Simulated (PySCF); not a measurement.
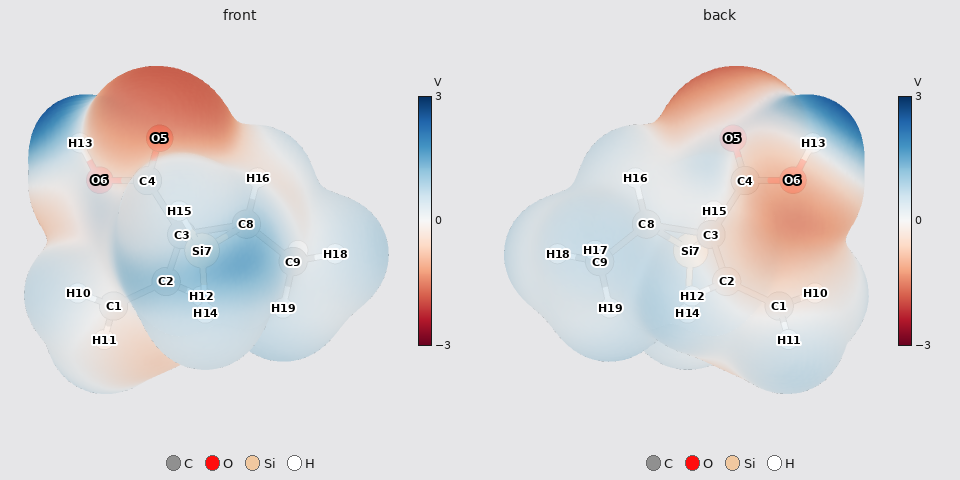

The picture shows: C6H10O2Si. The molecular electrostatic potential painted on the density surface at 0.002 e/bohr³, seen from the front and from behind; the colour scale runs from red (negative) to blue (positive).

Geometry: GFN2-xTB.

Computed with PySCF, PBE0/pcSseg-1, SCF density, gas phase, non-relativistic.

The calculation's input:

```
{"job": {"kind": "nmr", "xc": "PBE0", "basis": "pcSseg-1"}, "charge": 0, "multiplicity": 1}
C     -2.110106    -0.861464    -0.963606
C     -0.861873    -0.419018    -0.986034
C     -0.174310     0.207500     0.150665
C     -0.772653     1.373894     0.784505
O     -0.229044     1.999633     1.676240
O     -1.999607     1.715068     0.346768
Si     0.641541    -0.839905     1.580634
C      1.367744     0.226735     0.221482
C      2.146987    -0.358963    -0.932706
H     -2.720184    -0.795692    -0.079140
H     -2.573781    -1.289019    -1.835643
H     -0.282369    -0.513056    -1.894924
H     -2.307052     2.486531     0.846713
H      0.594189    -2.266323     1.303483
H      0.470591    -0.354648     2.929976
H      1.742395     1.203522     0.513397
H      2.047235     0.266744    -1.820289
H      3.203111    -0.408649    -0.673893
H      1.807383    -1.363640    -1.175090
```

Run with:

```sh
OMP_NUM_THREADS=1 python probes_run.py task.json out
```

Q: Which sites attract a positive test charge, and which a negative one?

A: A positive charge is drawn to the negative regions and a negative charge to the positive ones. The most negative region (about −1.8 V) lies over O5, the most positive (about +2.3 V) over H13. O5 is a likely acceptor of a hydrogen bond.

Timing: the PBE0/pcSseg-1 NMR shielding run behind this (19 atoms in its input) took 46 s of wall time on one thread of Arm Neoverse V1, with a peak memory of 1 GiB. The host was shared, so the time is rough.
